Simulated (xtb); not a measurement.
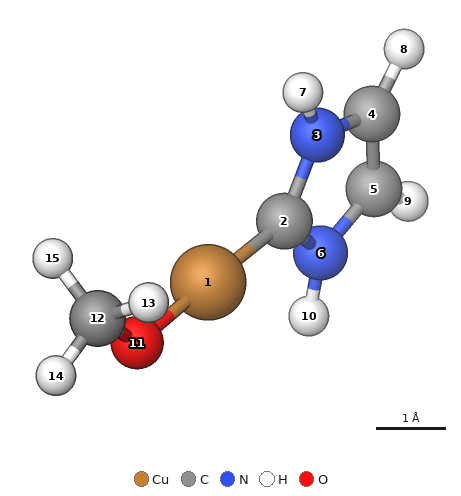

*The structure as given in the input (ball-and-stick view, seen at a tilt; atoms are numbered from 1 in the order of the input). Sticks mark near contacts.*

**C$_{4}$H$_{7}$CuN$_{2}$O: frequency calculation (part 1 of 2)**

System: C$_{4}$H$_{7}$CuN$_{2}$O (Cu(IH)(OMe)).
Method: GFN2-xTB (xtb 6.7.1 later snapshot).

The geometry was optimised with GFN2-xTB.

**The input (mol.xyz)**
```
15

Cu    -0.41096300     0.02001300    -1.05634600
C     -0.16577400    -0.23191300     0.76539500
N      0.90291200     0.09405200     1.53351700
C      0.71005700    -0.25393900     2.84468400
C     -0.51584500    -0.81787600     2.91588600
N     -1.02934700    -0.79485100     1.64620800
H      1.73014100     0.53725300     1.17049800
H      1.44332100    -0.07652200     3.60279300
H     -1.05126400    -1.22383700     3.74803500
H     -1.93409000    -1.14790800     1.38266000
O     -0.69404500     0.22847100    -2.74950100
C      0.08956000     0.79480300    -3.72993900
H      0.29963200     1.86141400    -3.53729600
H     -0.43614300     0.72703100    -4.69489900
H      1.06183800     0.28381000    -3.84168600
```

**File .CHRG**
```
0
```

**File .UHF**
```
0
```

**File xcontrol**
```
$symmetry
   desy=0.001
$end
```

Hardware: 1 thread of Arm Neoverse V1, 24 GiB of memory available, shared host.

Launched with:
```bash
xtb mol.xyz --gfn 2 -I xcontrol --hess > mol.out 2> xtb.err
```

**Output**
```
* xtb version 6.7.1
   ID    Z sym.   atoms
    1   29 Cu     1
    2    6 C      2, 4, 5, 12
    3    7 N      3, 6
    4    1 H      7-10, 13-15
    5    8 O      11

           -------------------------------------------------
          |                Calculation Setup                |
           -------------------------------------------------

          program call               : xtb mol.xyz --gfn 2 -I xcontrol --hess
          coordinate file            : mol.xyz
          omp threads                :                     1

           -------------------------------------------------
          |                 G F N 2 - x T B                 |
           -------------------------------------------------

      * Hamiltonian:
        H0-scaling (s, p, d)           1.850000    2.230000    2.230000
        zeta-weighting                 0.500000
      * Dispersion:
        s8                             2.700000
        a1                             0.520000
        a2                             5.000000
        s9                             5.000000
      * Repulsion:
        kExp                           1.500000    1.000000
        rExp                           1.000000
      * Coulomb:
        alpha                          2.000000
        third order                    shell-resolved
        anisotropic                    true
        a3                             3.000000
        a5                             4.000000
        cn-shift                       1.200000
        cn-exp                         4.000000
        max-rad                        5.000000

          ...................................................
          :                      SETUP                      :
          :.................................................:
          :  # basis functions                  45          :
          :  # atomic orbitals                  44          :
          :  # shells                           24          :
          :  # electrons                        50          :
          :  max. iterations                   250          :
          :  Hamiltonian                  GFN2-xTB          :
          :  restarted?                      false          :
          :  GBSA solvation                  false          :
          :  PC potential                    false          :
          :  electronic temp.          300.0000000     K    :
          :  accuracy                    1.0000000          :
          :  -> integral cutoff          0.2500000E+02      :
          :  -> integral neglect         0.1000000E-07      :
          :  -> SCF convergence          0.1000000E-05 Eh   :
          :  -> wf. convergence          0.1000000E-03 e    :
          :  Broyden damping             0.4000000          :
          :  net charge                          0          :
          :  unpaired electrons                  0          :
          ...................................................

 iter      E             dE          RMSdq      gap      omega  full diag
   1    -26.0676634 -0.260677E+02  0.519E+00    5.20       0.0  T
   2    -26.1898666 -0.122203E+00  0.328E+00    3.12       1.0  T
   3    -26.2008535 -0.109869E-01  0.173E+00    2.01       1.0  T
   4    -26.2010442 -0.190771E-03  0.100E+00    2.16       1.0  T
   5    -26.2051819 -0.413770E-02  0.425E-01    1.98       1.0  T
   6    -26.2052431 -0.611983E-04  0.308E-01    2.05       1.0  T
   7    -26.2053390 -0.958106E-04  0.936E-02    1.97       1.0  T
   8    -26.2053565 -0.175433E-04  0.456E-02    2.03       1.0  T
   9    -26.2053760 -0.195409E-04  0.103E-02    1.99       2.5  T
  10    -26.2053767 -0.635752E-06  0.429E-03    1.99       6.0  T
  11    -26.2053767 -0.661735E-07  0.259E-03    1.99      10.0  T
  12    -26.2053768 -0.268232E-07  0.141E-03    1.99      18.3  T
  13    -26.2053768 -0.179734E-07  0.535E-04    1.99      48.3  T
  14    -26.2053768 -0.271751E-08  0.175E-04    1.99     147.8  T

   *** convergence criteria satisfied after 14 iterations ***

         #    Occupation            Energy/Eh            Energy/eV
      -------------------------------------------------------------
         1        2.0000           -0.7246260             -19.7181
       ...           ...                  ...                  ...
        19        2.0000           -0.3597520              -9.7894
        20        2.0000           -0.3558300              -9.6826
        21        2.0000           -0.3242507              -8.8233
        22        2.0000           -0.3213987              -8.7457
        23        2.0000           -0.3213936              -8.7456
        24        2.0000           -0.3153386              -8.5808
        25        2.0000           -0.3094752              -8.4212 (HOMO)
        26                         -0.2362180              -6.4278 (LUMO)
        27                         -0.2185355              -5.9467
        28                         -0.0474865              -1.2922
        29                         -0.0061052              -0.1661
        30                          0.0031274               0.0851
       ...                                ...                  ...
        44                          0.6527564              17.7624
      -------------------------------------------------------------
                  HL-Gap            0.0732572 Eh            1.9934 eV
             Fermi-level           -0.2728466 Eh           -7.4245 eV

 SCC (total)                   0 d,  0 h,  0 min,  0.010 sec
 SCC setup                      ...        0 min,  0.000 sec (  0.835%)
 Dispersion                     ...        0 min,  0.000 sec (  0.684%)
 classical contributions        ...        0 min,  0.000 sec (  0.125%)
 integral evaluation            ...        0 min,  0.001 sec ( 11.459%)
 iterations                     ...        0 min,  0.006 sec ( 61.105%)
 molecular gradient             ...        0 min,  0.002 sec ( 24.881%)
 printout                       ...        0 min,  0.000 sec (  0.785%)

         :::::::::::::::::::::::::::::::::::::::::::::::::::::
         ::                     SUMMARY                     ::
         :::::::::::::::::::::::::::::::::::::::::::::::::::::
         :: total energy             -25.931689876637 Eh    ::
         :: gradient norm              0.000051629668 Eh/a0 ::
         :: HOMO-LUMO gap              1.993430830296 eV    ::
         ::.................................................::
         :: SCC energy               -26.205414243625 Eh    ::
         :: -> isotropic ES            0.054172506869 Eh    ::
         :: -> anisotropic ES          0.000893570712 Eh    ::
         :: -> anisotropic XC          0.000647138374 Eh    ::
         :: -> dispersion             -0.009577312971 Eh    ::
         :: repulsion energy           0.273724366988 Eh    ::
         :: add. restraining           0.000000000000 Eh    ::
         :: total charge               0.000000000000 e     ::
         :::::::::::::::::::::::::::::::::::::::::::::::::::::

           -------------------------------------------------
          |                Numerical Hessian                |
           -------------------------------------------------
step length          :   0.00500
SCC accuracy         :   0.30000
Hessian scale factor :   1.00000
frozen atoms in %    :   0.00000    0
RMS gradient         :   0.00005
estimated CPU  time      0.01 min

writing file <hessian>, containing the non-mass-weighted Hessian matrix in atomic units (Eₕ/Bohr²).

 projected vibrational frequencies (cm⁻¹)
eigval :       -0.00    -0.00    -0.00     0.00     0.00     0.00
eigval :       37.51    54.32    71.24   122.47   160.00   215.82
eigval :      228.66   251.21   482.81   573.92   600.20   654.69
eigval :      672.33   775.13   798.50   866.31   878.82  1058.64
eigval :     1090.07  1116.74  1120.79  1142.25  1171.38  1188.75
eigval :     1192.60  1313.49  1336.38  1416.24  1440.64  1505.61
eigval :     1507.35  1558.64  2785.82  2812.61  2866.11  3189.42
eigval :     3203.63  3490.67  3492.15
           -------------------------------------------------
          |                Property Printout                |
           -------------------------------------------------

    * Orbital Energies and Occupations

         #    Occupation            Energy/Eh            Energy/eV
      -------------------------------------------------------------
         1        2.0000           -0.7246243             -19.7180
       ...           ...                  ...                  ...
        13        2.0000           -0.4847267             -13.1901
        14        2.0000           -0.4808787             -13.0854
        15        2.0000           -0.4654983             -12.6669
        16        2.0000           -0.4596799             -12.5085
        17        2.0000           -0.4490640             -12.2197
        18        2.0000           -0.4300694             -11.7028
        19        2.0000           -0.3597547              -9.7894
        20        2.0000           -0.3558330              -9.6827
        21        2.0000           -0.3242543              -8.8234
        22        2.0000           -0.3214020              -8.7458
        23        2.0000           -0.3213969              -8.7457
        24        2.0000           -0.3153414              -8.5809
        25        2.0000           -0.3094784              -8.4213 (HOMO)
        26                         -0.2362170              -6.4278 (LUMO)
        27                         -0.2185336              -5.9466
        28                         -0.0474880              -1.2922
        29                         -0.0061041              -0.1661
        30                          0.0031254               0.0850
        31                          0.0429042               1.1675
        32                          0.1202296               3.2716
        33                          0.1479709               4.0265
        34                          0.1566979               4.2640
        35                          0.1784874               4.8569
        36                          0.1817578               4.9459
       ...                                ...                  ...
        44                          0.6527548              17.7624
      -------------------------------------------------------------
                  HL-Gap            0.0732613 Eh            1.9935 eV
             Fermi-level           -0.2728477 Eh           -7.4246 eV
```
